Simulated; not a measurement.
# KYMgC6N6: from a guess to a relaxed structure

The task: take a trial cell of KYMgC6N6 to zero force and stress.

Method: DFT PBE, scalar-relativistic, plane waves, PAW.

## 1. The system as given

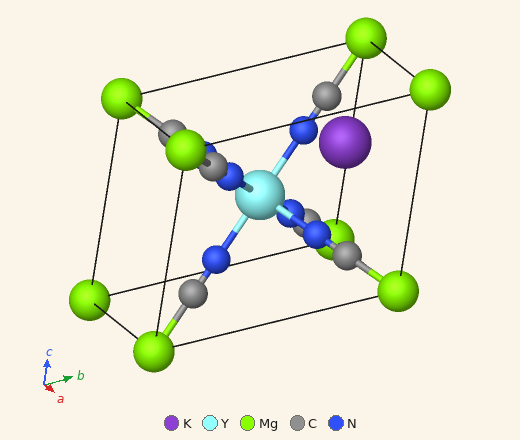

The starting structure, seen slightly off an axis (potassium purple, yttrium teal, magnesium green, carbon grey, nitrogen blue). Atoms on the faces are drawn again on the opposite ones.

Coordinates:

```
K Y Mg C N
1.0
     0.00000    5.36000    5.36000
     5.36000    0.00000    5.36000
     5.36000    5.36000    0.00000
K Y Mg C N
1 1 1 6 6
Direct
  0.75000 0.75000 0.75000
  0.50000 0.50000 0.50000
  0.00000 0.00000 0.00000
  0.81530 0.18470 0.18470
  0.18470 0.18470 0.81530
  0.81530 0.18470 0.81530
  0.18470 0.81530 0.81530
  0.81530 0.81530 0.18470
  0.18470 0.81530 0.18470
  0.70616 0.29384 0.29384
  0.29384 0.29384 0.70616
  0.70616 0.29384 0.70616
  0.29384 0.70616 0.70616
  0.70616 0.70616 0.29384
  0.29384 0.70616 0.29384
```

A structure generator made this guess: cyanide-bridged rock-salt net of two metals, 1 guest cations a cell (F-43m, No. 216). Lengths come from tabulated atomic sizes and are only a guess.

## 2. A first look at the guess

Contents of input.yaml:

```yaml
crystal:
  lattice:
    - [0.0, 5.36, 5.36]
    - [5.36, 0.0, 5.36]
    - [5.36, 5.36, 0.0]
  atoms:
    - { symbol: K, position: [0.75, 0.75, 0.75] }
    - { symbol: "Y", position: [0.5, 0.5, 0.5] }
    - { symbol: Mg, position: [0.0, 0.0, 0.0] }
    - { symbol: C, position: [0.81529851, 0.18470149, 0.18470149] }
    - { symbol: C, position: [0.18470149, 0.18470149, 0.81529851] }
    - { symbol: C, position: [0.81529851, 0.18470149, 0.81529851] }
    - { symbol: C, position: [0.18470149, 0.81529851, 0.81529851] }
    - { symbol: C, position: [0.81529851, 0.81529851, 0.18470149] }
    - { symbol: C, position: [0.18470149, 0.81529851, 0.18470149] }
    - { symbol: "N", position: [0.70615672, 0.29384328, 0.29384328] }
    - { symbol: "N", position: [0.29384328, 0.29384328, 0.70615672] }
    - { symbol: "N", position: [0.70615672, 0.29384328, 0.70615672] }
    - { symbol: "N", position: [0.29384328, 0.70615672, 0.70615672] }
    - { symbol: "N", position: [0.70615672, 0.70615672, 0.29384328] }
    - { symbol: "N", position: [0.29384328, 0.70615672, 0.29384328] }
basis:
  ecutwfc: 420
kpoints:
  mp_grid: { grid: [4, 4, 4] }
hamiltonian:
  xc: pbe
scf:
  occupations: { method: gaussian, width: 0.1 }
  lower_state_search: "off"
output:
  forces: true
  stress: true
  eigenvalues: true
```

Command:

```bash
$ dft run input.yaml --threads 1 --pin off --max-ram 2560MiB --backend cpu --events-out ev --progress --plain --runs-dir out
```

What it wrote, shortened:

```text
[...]
SCF converged after 7 iterations
Free energy (F): -11119.348086 eV
[...]
E sigma→0 (E₀):  -11119.348086 eV
Fermi energy:    1.568090 eV
[...]
--- Forces (eV/Å), atoms counted from 1 ---
  atom   1  K     -0.00000000    -0.00000000     0.00000000
  atom   2  Y      0.00000000     0.00000000     0.00000000
  atom   3  Mg    -0.00000000     0.00000000     0.00000000
  atom   4  C      2.40490492     0.00000000    -0.00000000
  atom   5  C     -0.00000000     0.00000000     2.40490492
  atom   6  C      0.00000000    -2.40490492    -0.00000000
  atom   7  C     -2.40490492    -0.00000000     0.00000000
  atom   8  C      0.00000000    -0.00000000    -2.40490492
[...]
--- Stress (GPa, compression-positive) ---
       11.269859      -0.000000      -0.000000
        0.000000      11.269859       0.000000
       -0.000000       0.000000      11.269859
  P = ⅓ Tr σ = 11.2699 GPa (112.699 kbar)
--- Band table (eV; the first three rows and the last of 8) ---
[...]
```

Wall time 13 s (1 thread of Arm Neoverse V1, shared host); peak memory 0.52 GiB.

From the probe: pressure 11.3 GPa, largest force 2.40 eV/Å, gap on this mesh 3.58 eV. A guess like this is first relaxed loosely on the coarse mesh.

(Continued in part 2 of 3.)
